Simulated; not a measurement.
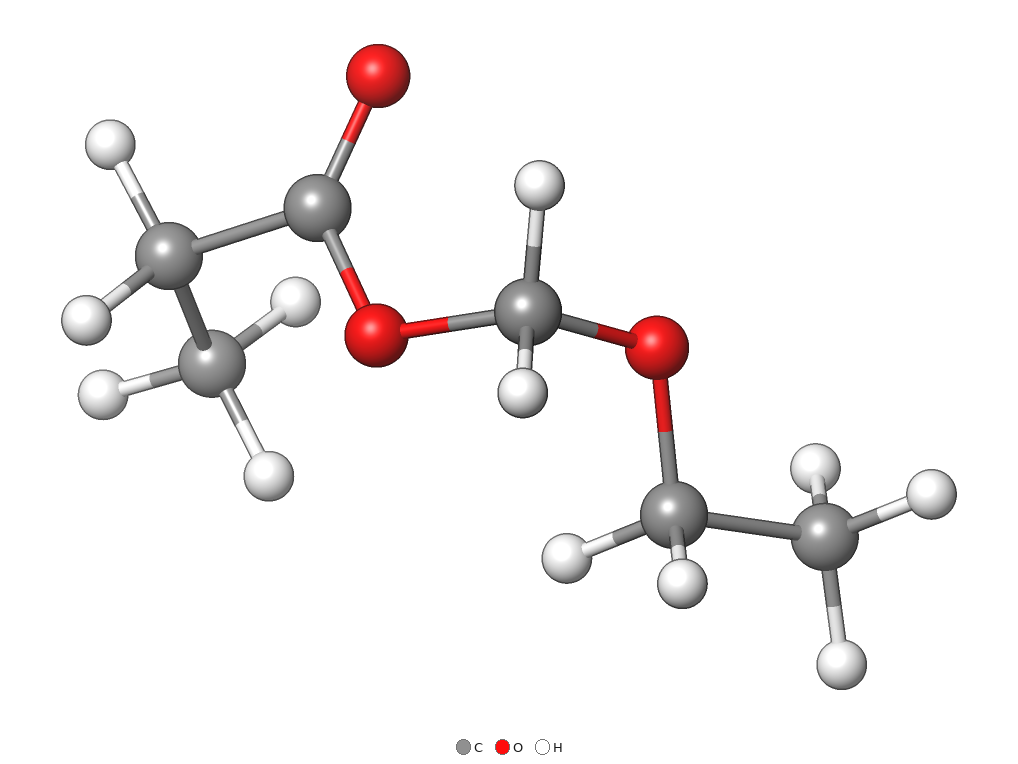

Starting geometry of the run.

The calculation was set up as follows.

```yaml
crystal:
  periodic: [false, false, false]
  atoms:
    - {symbol: C, position_ang: [2.177564, 1.357565, -1.926438]}
    - {symbol: C, position_ang: [1.005089, 1.531467, -0.997887]}
    - {symbol: O, position_ang: [-0.102799, 0.836068, -1.543322]}
    - {symbol: C, position_ang: [-1.266004, 0.975052, -0.825141]}
    - {symbol: O, position_ang: [-1.199822, 0.298952, 0.430456]}
    - {symbol: C, position_ang: [-1.570673, -1.001536, 0.437952]}
    - {symbol: O, position_ang: [-2.040759, -1.567333, -0.508195]}
    - {symbol: C, position_ang: [-1.295080, -1.624468, 1.776245]}
    - {symbol: C, position_ang: [0.200169, -1.835195, 1.992854]}
    - {symbol: H, position_ang: [1.947571, 1.753277, -2.917353]}
    - {symbol: H, position_ang: [3.050119, 1.885272, -1.535632]}
    - {symbol: H, position_ang: [2.430697, 0.300876, -2.029831]}
    - {symbol: H, position_ang: [1.237654, 1.140897, -0.000270]}
    - {symbol: H, position_ang: [0.746485, 2.594645, -0.886123]}
    - {symbol: H, position_ang: [-1.459693, 2.020689, -0.560565]}
    - {symbol: H, position_ang: [-2.071762, 0.551487, -1.422001]}
    - {symbol: H, position_ang: [-1.829995, -2.573614, 1.807934]}
    - {symbol: H, position_ang: [-1.695235, -0.970816, 2.555613]}
    - {symbol: H, position_ang: [0.380580, -2.312103, 2.957683]}
    - {symbol: H, position_ang: [0.620558, -2.476711, 1.215569]}
    - {symbol: H, position_ang: [0.735355, -0.884481, 1.978464]}
basis:
  gaussian: {orbitals: def2-SVP}
hamiltonian: {xc: {name: revPBE}, dispersion: d3bjatm}
md: {timestep: 1 fs, n_steps: 50, ensemble: nve, temperature: 500, initial_velocities: maxwell_boltzmann, seed: 742}
```

It was started with:

```sh
dft run in.yaml --threads 4 --pin off --events-out ev --progress --plain --max-ram 66560MiB --backend cuda --devices 0, --max-vram 37GiB
```

What the program printed (its end):

```
mean field -12545.33707215 eV, -461.0326338666 hartree, gradient 1.4e-5 eV, S^2 0.000000; 0 other end points of the search recorded, 0 dependent functions left out
the calculation of the forces begins
reference -12545.33712632 eV, -461.0326358572 hartree; 36, 36 occupied and 150, 150 virtual orbitals, 2073 factors
2073 factors; their error is unknown
mean field -12545.33707215 eV, -461.0326338666 hartree, gradient 2.2e-5 eV, S^2 0.000000; 1 other end points of the search recorded, 0 dependent functions left out
the calculation of the forces begins
reference -12545.33712632 eV, -461.0326358572 hartree; 36, 36 occupied and 150, 150 virtual orbitals, 2073 factors
md step    50: t =    50.00 fs  T =   249.7 K  F+E_penalty+E_count = -12546.45859589 eV  E_kin = 0.613255 eV  conserved = -12545.84534042 eV  (33 SCF iters, 3 dispersion substeps)
Total energy: -12546.45865006 eV, -461.0738510945 hartree
Atom 0 at     2.177442     1.176052    -1.883676 Å, force     0.412491    -0.480316    -0.277026 eV/Å
Atom 1 at     1.052038     1.264959    -0.832743 Å, force    -0.016250    -0.739340    -0.472875 eV/Å
Atom 2 at    -0.188294     0.962178    -1.533839 Å, force    -0.628169     0.663887     0.351035 eV/Å
Atom 3 at    -1.371813     1.153244    -0.813341 Å, force     0.245738     0.545621     0.945177 eV/Å
Atom 4 at    -1.379494     0.344635     0.437608 Å, force     0.245202     0.728568    -1.126714 eV/Å
Atom 5 at    -1.504679    -0.996052     0.357571 Å, force    -1.719538    -1.596137     0.027192 eV/Å
Atom 6 at    -1.973003    -1.690755    -0.540257 Å, force     0.527536     1.315405    -0.508905 eV/Å
Atom 7 at    -1.187266    -1.634015     1.676135 Å, force    -1.065221    -0.636137     1.316000 eV/Å
Atom 8 at     0.309550    -1.587216     1.955789 Å, force     1.177109     0.147574     1.282057 eV/Å
Atom 9 at     2.048830     1.964283    -2.667829 Å, force     0.013998    -0.025926     0.379100 eV/Å
Atom 10 at     3.188700     1.343260    -1.370433 Å, force    -0.897208    -0.365969    -0.612663 eV/Å
Atom 11 at     2.139199     0.196751    -2.486861 Å, force     0.210322     0.811605     0.983727 eV/Å
Atom 12 at     1.135594     0.448423    -0.040216 Å, force     0.348293     1.063129    -0.354204 eV/Å
Atom 13 at     1.078513     2.317266    -0.418647 Å, force    -0.372993    -0.624578     0.187625 eV/Å
Atom 14 at    -1.542429     2.191817    -0.357885 Å, force     0.527580    -0.648001    -0.551275 eV/Å
Atom 15 at    -2.243038     0.932645    -1.464403 Å, force     0.245538    -0.435018    -0.015528 eV/Å
Atom 16 at    -1.553419    -2.712641     1.588974 Å, force     0.535519     0.902993     0.049868 eV/Å
Atom 17 at    -1.879764    -1.207719     2.497728 Å, force     1.036308     0.001708    -0.800042 eV/Å
Atom 18 at     0.560800    -1.875233     3.034374 Å, force    -0.269965     0.527628    -0.818622 eV/Å
Atom 19 at     0.745985    -2.416714     1.383118 Å, force     0.439863    -0.019416    -0.425006 eV/Å
Atom 20 at     0.875103    -0.611693     1.684803 Å, force    -0.996151    -1.137282     0.441080 eV/Å
Dipole moment:     0.320409     0.423816     0.295338 e Å
```

The calculation finished and met its thresholds.

Run time: the run behind this (21 atoms in its input) needed 78 s (wall time) on one NVIDIA H100 GPU, with 4 threads of AMD EPYC 7R13. The host and GPU were shared with other jobs. The program was a development build.
